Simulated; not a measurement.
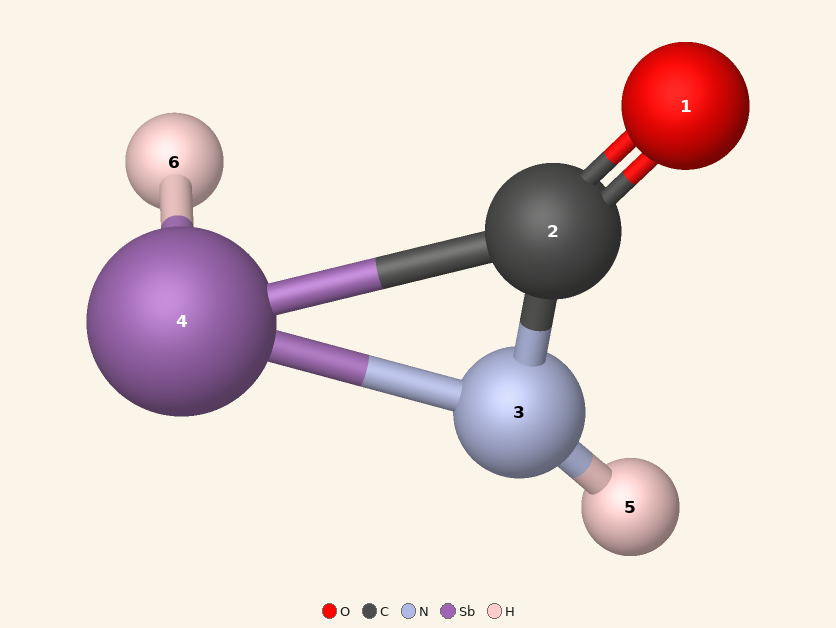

Numbered structure. Computed geometry: PBE-D4/def2-SVP optimisation. No frequency run is at hand to confirm it as a minimum.

Question: Describe the coordination of atom 4.

Answer: Sb4 has 3 neighbours (C2 at 2.37, N3 at 2.16, H6 at 1.75 Å); the arrangement is trigonal pyramidal.

Question: What is the dihedral angle O1–C2–Sb4–N3?

Answer: 178° in size, that is anti.

The calculation behind this (6 atoms in its input) took 15 s of wall time on 2 threads of Arm Neoverse V1. The host was shared, and the program was a development build.
